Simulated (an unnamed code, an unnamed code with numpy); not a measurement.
# Carriers in ZnSe, part 2 of 2

How do electrons and holes move in ZnSe? Find the band edges, their curvature and the transport coefficients against doping.

unnamed code; DFT r2SCAN, scalar-relativistic, plane waves, PAW; PAW set soft_1.

So far, gap on the ground-state mesh (eV): 1.86 in steps 2, 3 and 4. The relaxed cell has a = 5.666 Å (conventional setting).

## 6. Effective masses

Central differences along 13 directions give the curvature at each extremum. Two step lengths are used, which the caption names.

File input.yaml:

```yaml
crystal:
  lattice:
    - [0.0, 2.8330606765, 2.8330606765]
    - [2.8330606765, 0.0, 2.8330606765]
    - [2.8330606765, 2.8330606765, 0.0]
  atoms:
    - { symbol: Se, position: [0.0, 0.0, 0.0] }
    - { symbol: Zn, position: [0.25, 0.25, 0.25] }
kpoints:
  mp_grid: { grid: [8, 8, 8] }
hamiltonian:
  xc: r2scan
  pseudopotentials: { kind: paw, paw: { folder: soft_1 } }
scf:
  occupations: { method: gaussian, width: 0.01 }
  n_extra_bands: 8
output:
  eigenvalues: true
  eigenstates:
    kpoints:
      - [0.0, 0.0, 0.0]
      - [0.0, 0.003607165, 0.003607165]
      - [0.003607165, 0.0, 0.003607165]
      - [0.003607165, 0.003607165, 0.0]
      - [0.002550651, 0.002550651, 0.005101302]
      - [-0.002550651, 0.002550651, 0.0]
      - [0.002550651, 0.005101302, 0.002550651]
      - [-0.002550651, 0.0, 0.002550651]
      [... 98 more points cut here ...]
checkpoint:
  read: start.run
  write: ck
  compress: false
  write_wavefunctions: false
  write_every: 100000
```

Command:

```console
dft run input.yaml --threads 4 --pin off --max-ram 9216MiB --backend cpu --events-out ev --progress --plain --runs-dir out
```

Numbers of over 12 decimals in the logs are rounded to 6 here.

Log:

```text
[...]
Crystal: 2 atoms, lattice volume = 45.478 Å³
Basis set: ecut = 500 eV, 1139 PW (Γ), exchange–correlation on 120×120×120 points (64 copies of the dense FFT grid, shifted against one another)
Bands: 22, of which v1, the nominal top of the filled ones, is band 14 counted from 1 (13 counted from 0)
Symmetry: 24 space group operations
[...]
k-points: 29 of 512 (time reversal used)
[...]
SCF iter   2: F=-8805.515440 eV  HF=-8805.515440 eV  |F-HF|=1.46e-11  |Δ(HF+E_count)|=   2.04e-8  Δρ=2.54e-7  dr2=3.05e-11  dr2_τ=3.93e-12  ethr=1.00e-12  ⟨swp⟩=5.8  Hψ=2330  notcnv=0
SCF 1 converged in 2 iterations: F = -8805.515440 eV  dr2 = 3.05e-11
[...]
SCF converged after 2 iterations
Free energy (F): -8805.515440 eV
[...]
Internal energy: -8805.515440 eV  (E = F + TS)
E sigma→0 (E₀):  -8805.515440 eV
Fermi energy:    7.167722 eV
[...]
--- Band table (eV; the first three rows and the last of 29) ---
  k-point 0: bands = [... 10 lower, -0.0602, 6.2366, 6.2366, 6.2366, 8.0988, 12.5571, 12.5571, 12.5571, ... 4 higher]
  k-point 1: bands = [... 10 lower, -0.0616, 4.9842, 6.0831, 6.0831, 9.0196, 12.4852, 12.8181, 12.8181, ... 4 higher]
  k-point 2: bands = [... 10 lower, -0.0600, 3.2011, 5.7527, 5.7527, 9.5062, 13.1971, 13.1971, 13.3206, ... 4 higher]
  k-point 28: bands = [... 10 lower, 0.2442, 1.5211, 3.4140, 3.5287, 12.0700, 12.3059, 13.8297, 14.4539, ... 4 higher]
```

Wall time 7.2 s (4 threads of Intel Xeon at 2.50GHz (Skylake/Cascade Lake), shared host); peak memory 0.47 GiB; 26 s of CPU time.

Numbers from this step:

- gap: 1.862 eV
- least direct gap at the extrema: 1.862 eV

Principal masses from central differences at 0.008 and 0.03 1/Å; none where several bands meet, where no mass tensor could be fitted or where the gap at the point is too small for a parabola. Band extrema:

```
      band  point  k1  k2  k3  valleys in the zone  degeneracy  E - E_VBM (eV)  direct gap there (eV)  m1 (m_e)  m2 (m_e)  m3 (m_e)  DOS mass of one valley (m_e)  conductivity mass (m_e)  non-parabolicity (1/eV)
conduction      Γ   0   0   0                    1           1           1.862                  1.862     0.124     0.124     0.124                         0.124                    0.124                        -
   valence      Γ   0   0   0                    1           3               0                  1.862         -         -         -                             -                        -                        -
```

Cartesian directions of the cell. Directional masses, by row:

```
      band  point  branch from the edge  offset from the edge (eV)  m along 100 (m_e)  m along 010 (m_e)  m along 001 (m_e)  m along 110 (m_e)  m along 101 (m_e)  m along 011 (m_e)  m along 111 (m_e)
conduction      Γ                     1                          0              0.124              0.124              0.124              0.124              0.124              0.124              0.124
   valence      Γ                     1                          0              0.599              0.599              0.599               3.18               3.18               3.18               1.31
   valence      Γ                     2                          0              0.599              0.599              0.599              0.599              0.599              0.599               1.31
   valence      Γ                     3                          0              0.132              0.132              0.132              0.112              0.112              0.112              0.107
```

Band alignment, in eV, zero at the valence-band maximum:

```
              energy (eV)
conduction Γ         1.86
   valence Γ         0.00
   valence Γ         0.00
   valence Γ         0.00
```

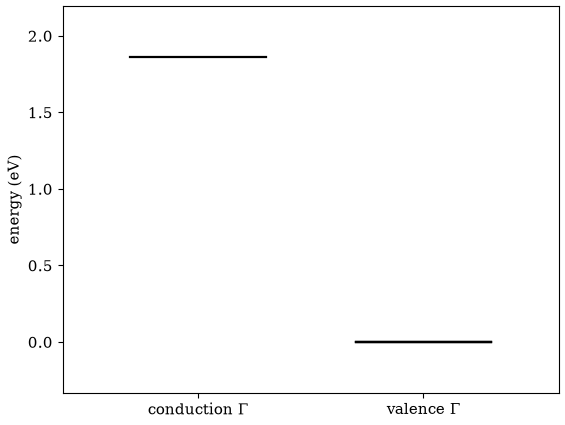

Band alignment.

The refined gap is 1.862 eV, within a few meV of the value on the ground-state mesh. The valence top is threefold here, which spin–orbit coupling would split.

## 7. Transport from the interpolated bands

The bands are interpolated by star functions and summed on a fine mesh. With rigid bands and one relaxation time τ, the Seebeck coefficient is free of τ and the conductivities scale with it.

This step: DFT r2SCAN, scalar-relativistic, plane waves, PAW; PAW set soft_1 (unnamed code with numpy post-processing).

Numbers from this step:

```yaml
hole_density_of_states_mass_at_300_k: 1.83 m_e, all valleys
electron_density_of_states_mass_at_300_k: 0.13 m_e, all valleys; rough where light
gap_used: 1.862 eV
```

Rigid bands, constant relaxation time; rows that the mesh does not resolve are left out; x, y and z agree. Transport, by row, the first 40 of 44 rows:

```
T (K)  doping (cm^-3, + holes)  mu - E_VBM (eV)  S x (uV/K)  sigma/tau x (1/(Ω m s))  kappa_e/tau x (W/(m K s))  S² sigma/tau x (W/(m K² s))  R_H, B along z (cm³/C)  Lorenz number (1e-8 V²/K²)  conductivity mass (m_e)  minority/majority carriers  mean S with tau ~ 1/DOS (uV/K)
  300                 -1.00e21            3.128       -29.8                  6.93e19                    5.34e14                      6.16e10                -0.00508                        2.57                    0.406                    1.70e-54                            22.7
  300                 -3.00e20            2.683       -12.4                  2.97e19                    2.15e14                       4.56e9                 -0.0199                        2.42                    0.285                    1.80e-46                             4.3
  300                 -1.00e20             2.34       -22.9                  1.35e19                    9.82e13                       7.09e9                 -0.0621                        2.42                    0.209                    3.10e-40                            -5.7
  300                 -3.00e19            2.104       -42.8                  5.12e18                    3.63e13                       9.36e9                  -0.208                        2.36                    0.165                    9.30e-36                           -23.2
  300                 -1.00e18            1.866        -234                  2.08e17                    1.19e12                      1.14e10                   -6.28                        1.91                    0.136                    2.80e-30                          -179.6
  300                 -1.00e17            1.799        -426                  2.09e16                    1.16e11                       3.80e9                   -62.8                        1.85                    0.135                    3.70e-28                          -367.5
  300                  1.00e17           0.1663       788.6                  4.24e15                    2.34e10                       2.64e9                      69                        1.84                    0.664                    3.80e-28                           732.6
  300                  1.00e18           0.1067       590.3                  4.25e16                    2.34e11                      1.48e10                    6.89                        1.84                    0.664                    3.80e-30                           534.5
  300                  3.00e18            0.078       495.8                  1.28e17                    7.04e11                      3.13e10                    2.29                        1.84                    0.663                    4.20e-31                           440.5
  300                  1.00e19            0.046       392.8                  4.26e17                    2.35e12                      6.57e10                   0.684                        1.84                    0.661                    3.60e-32                             339
  300                  3.00e19            0.015       300.1                  1.29e18                    7.08e12                      1.16e11                   0.225                        1.84                    0.657                    3.60e-33                           250.3
  300                  1.00e20          -0.0246       201.7                  4.35e18                    2.41e13                      1.77e11                  0.0646                        1.85                    0.647                    2.40e-34                           163.1
  300                  3.00e20          -0.0759       118.6                  1.32e19                    7.86e13                      1.86e11                  0.0203                        1.99                     0.64                    1.10e-35                            91.8
  300                  1.00e21          -0.1798        56.6                  4.16e19                    2.89e14                      1.33e11                 0.00577                        2.31                    0.677                    5.80e-38                            34.7
  600                 -3.00e20            2.676       -26.1                  2.94e19                    4.26e14                      2.00e10                 -0.0201                        2.42                    0.288                    2.10e-23                             5.1
  600                 -1.00e20            2.332         -44                  1.33e19                    1.88e14                      2.58e10                 -0.0624                        2.35                    0.211                    4.90e-20                           -15.1
  600                 -3.00e19            2.092       -83.9                  4.98e18                    6.52e13                      3.50e10                  -0.209                        2.18                     0.17                    1.70e-17                           -44.2
  600                 -1.00e19            1.962      -145.5                  1.83e18                    2.20e13                      3.88e10                  -0.628                           2                    0.154                    6.30e-16                             -90
  600                 -3.00e18            1.869      -233.7                  5.74e17                    6.50e12                      3.14e10                    -2.1                        1.89                    0.147                    1.30e-14                          -174.7
  600                 -1.00e18            1.802      -323.4                  1.94e17                    2.15e12                      2.03e10                   -6.29                        1.84                    0.145                    1.40e-13                          -262.4
  600                 -1.00e17            1.679      -519.4                  1.95e16                    2.14e11                       5.27e9                   -62.9                        1.82                    0.144                    1.50e-11                          -457.3
  600                  1.00e17           0.3906         871                  4.28e15                    4.52e10                       3.25e9                    61.9                        1.76                    0.658                    1.50e-11                           826.4
  600                  1.00e18           0.2715       672.6                  4.28e16                    4.52e11                      1.94e10                    6.19                        1.76                    0.658                    1.50e-13                             628
  600                  3.00e18           0.2145         578                  1.28e17                    1.36e12                      4.29e10                    2.06                        1.76                    0.658                    1.70e-14                           533.5
  600                  1.00e19           0.1517       474.4                  4.28e17                    4.53e12                      9.64e10                   0.618                        1.76                    0.658                    1.50e-15                           430.2
  600                  3.00e19           0.0931       380.3                  1.28e18                    1.37e13                      1.86e11                   0.205                        1.77                    0.658                    1.60e-16                           336.8
  600                  1.00e20           0.0248       278.4                  4.28e18                    4.63e13                      3.32e11                  0.0609                         1.8                    0.658                    1.30e-17                           237.1
  600                  3.00e20          -0.0491       189.4                  1.28e19                    1.45e14                      4.58e11                  0.0198                        1.89                    0.662                    1.00e-18                           151.5
  600                  1.00e21          -0.1679       106.9                  4.10e19                    5.20e14                      4.68e11                 0.00566                        2.11                    0.687                    3.10e-20                            73.3
  900                 -3.00e20            2.664       -41.3                  2.90e19                    6.47e14                      4.94e10                 -0.0202                        2.48                    0.292                    1.50e-15                             5.1
  900                 -1.00e20            2.319       -66.1                  1.30e19                    2.67e14                      5.69e10                 -0.0628                        2.27                    0.216                    3.80e-13                           -25.2
  900                 -3.00e19            2.072      -120.1                  4.77e18                    8.87e13                      6.88e10                  -0.211                        2.07                    0.177                    3.00e-11                           -69.1
  900                 -1.00e19            1.927      -192.7                  1.73e18                    2.99e13                      6.42e10                  -0.633                        1.92                    0.163                    5.90e-10                            -132
  900                 -3.00e18             1.81      -287.1                  5.37e17                    8.93e12                      4.43e10                   -2.11                        1.85                    0.157                     8.90e-9                          -223.2
  900                 -1.00e18            1.717      -378.9                  1.81e17                    2.97e12                      2.60e10                   -6.34                        1.82                    0.156                     8.80e-8                            -314
  900                 -1.00e17            1.535        -576                  1.82e16                    2.97e11                       6.03e9                   -63.4                        1.81                    0.155                     9.20e-6                          -510.6
  900                  1.00e17           0.6357       921.6                  4.18e15                    6.84e10                       3.55e9                    58.9                        1.82                    0.675                     9.20e-6                           870.2
  900                  1.00e18           0.4571       723.3                  4.18e16                    6.75e11                      2.18e10                    5.89                         1.8                    0.675                     9.20e-8                           677.2
  900                  3.00e18           0.3718       628.7                  1.25e17                    2.02e12                      4.95e10                    1.96                         1.8                    0.675                     1.00e-8                           582.6
  900                  1.00e19           0.2779       525.1                  4.18e17                    6.76e12                      1.15e11                   0.589                         1.8                    0.675                    9.10e-10                           479.1
```

Mean of the diagonal. The Seebeck coefficient by p-type doping:

```
p-type doping (cm^-3)  300 K (μV/K)  600 K (μV/K)  900 K (μV/K)
               1.0e17           789           871           922
               1.0e18           590           673           723
               3.0e18           496           578           629
               1.0e19           393           474           525
               3.0e19           300           380           431
               1.0e20           202           278           328
               3.0e20           119           189           237
               1.0e21          56.6           107           147
```

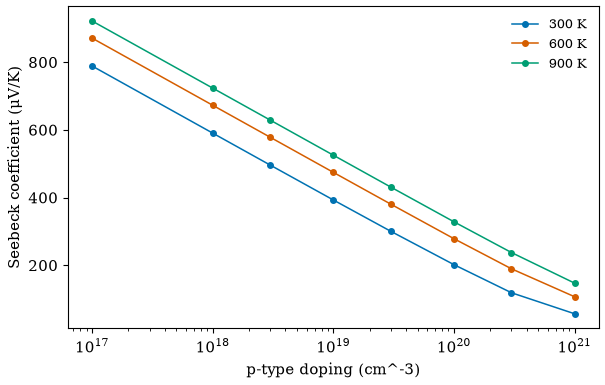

Seebeck coefficient against p-type doping.

Density of states against energy, zero at the valence-band maximum; read off at these points:

```
energy (eV)  density of states (states/eV/cell)
     -1.500                                1.76
     -1.320                                1.82
     -1.250                                1.74
     -1.000                                1.70
     -0.750                                1.16
     -0.500                               0.722
     -0.250                               0.466
      0.000                               0.023
      0.250                                   0
      0.500                                   0
      0.750                                   0
      1.000                                   0
      1.250                                   0
      1.500                                   0
      1.750                                   0
      2.000                               0.004
      2.250                               0.013
      2.500                               0.024
      2.750                               0.044
      3.000                               0.065
      3.250                               0.339
```

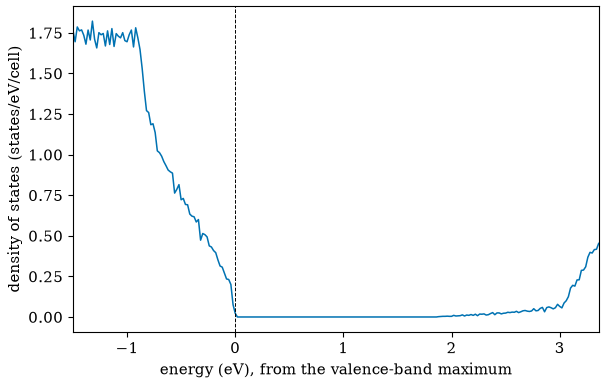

Density of states, plotted against energy.

Settings: bands on 18×18×18 points, 1247 star functions (5 a point), sums on 108×108×108; no shift of the gap.

The thermal density-of-states mass of electrons, 0.13 mₑ, agrees with 0.12 mₑ from the curvature and the valley count.

## 8. Results

```json
{
  "gap": "1.862 eV, direct",
  "valence-band maximum": "Γ",
  "conduction-band minimum": "Γ",
  "electron masses (mₑ)": "0.124, 0.124, 0.124",
  "hole masses along [100], from the top branch down (mₑ)": "0.599, 0.599, 0.132",
  "hole masses along [111], from the top branch down (mₑ)": "1.31, 1.31, 0.107",
  "Seebeck coefficient at 300 K, p-type 1e19 cm⁻³ (x, y, z)": "393, 393, 393 µV/K"
}
```

What this shows: ZnSe has a direct gap of 1.86 eV at this level, from Γ to Γ, with conductivity masses of 0.12 mₑ (from the curvature) for electrons and 0.66 mₑ (thermal average) for holes. The conduction valley is nearly isotropic. The valence top is 3-fold degenerate, so holes have several branches whose masses depend on direction. Spin–orbit coupling, left out here, would split a branch off, which lowers the hole density of states and the p-type Seebeck coefficient. At 1e20 cm⁻³ and 300 K the power factor over τ is larger for holes, by a factor of 25; equal relaxation times are assumed, which favours heavy bands. In a two-band k·p picture mₑ/m* = 1 + E_P/E_g, which gives a Kane energy of 13 eV: the mass scales with the gap, so a level that opens the gap makes the electrons heavier. Between 1e17 and 1e18 cm⁻³ the Seebeck coefficient of holes falls by 198 µV/K, the (k/e) ln 10 = 198 µV/K a decade of a non-degenerate gas. Semilocal functionals usually give gaps that are too small, and light masses that are too light along with them. Spin–orbit coupling is left out, which can shift and split bands of the heavier elements. The PAW files were made for PBE, whichever functional acts on the valence electrons.

[Launcher and loader lines and one remark on files are left out of these logs.]

[Logs are printed without paths, hosts, clocks, repeated set-up lines and the standing remarks that a program may print on its own settings, such as how far it seeks lower states.]

[Hosts, paths, dates, database ids (printed as entryN), source tags and the programs' standing remarks are cut or masked in the printed files.]
